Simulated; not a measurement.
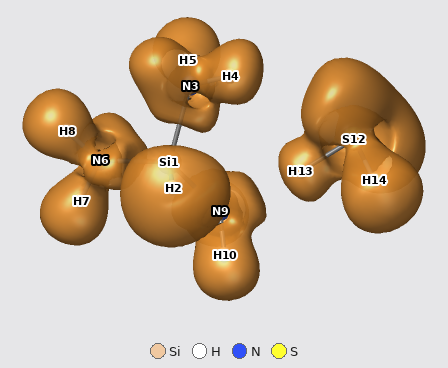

The picture shows: H₇N₃Si···H₂S. Isosurface of the ELF at 0.75 (orange), seen at a tilt. Only the valence region is drawn (cores and ρ < 0.01 e/Å³ removed).

These are results of RKS PBE/6-31G* in the program, not measurements.

```xyz
14

Si   -0.1799    0.3821   -0.0320
H    -0.4601    0.6868    1.4137
N     1.5392    0.4727   -0.2255
H     2.1071   -0.0600    0.4382
H     1.9097    0.3534   -1.1703
N    -0.7957    1.4271   -1.2804
H    -1.8025    1.4524   -1.4429
H    -0.3988    2.3653   -1.3530
N    -0.9328   -1.2093   -0.2229
H    -1.7235   -1.4222    0.3899
H    -1.1355   -1.5312   -1.1734
S     1.6178   -3.1951    0.7450
H     0.5174   -2.4380    0.3457
H     1.0671   -3.4877    1.9535
```

Where are the electrons localised?

Answer. The ELF exceeds this value in one region around a hydrogen nucleus, three joined regions spread over several atoms (H, N), in which their bonds and any lone pairs are merged and one joined region spread over several atoms (H, S), in which their bonds and any lone pairs are merged.

Values along some short contacts:
N9···H13 (1.98 Å): the ELF dips to about 0.20 between them. Si–N (1.73 Å): the ELF peaks at about 0.90 between the atoms, as expected for a shared but strongly polarised pair.

Time and hardware: the PBE/6-31G* relaxation behind this (14 atoms in its input) needed 54 s (wall time) on 2 threads of Arm Neoverse V1, with a peak memory of 0.15 GiB. Command: `dft run input.yaml --threads 2 --pin off --max-ram 3072MiB --backend cpu --events-out ev --progress --plain --runs-dir out`. The host was shared, and the program was a development build.
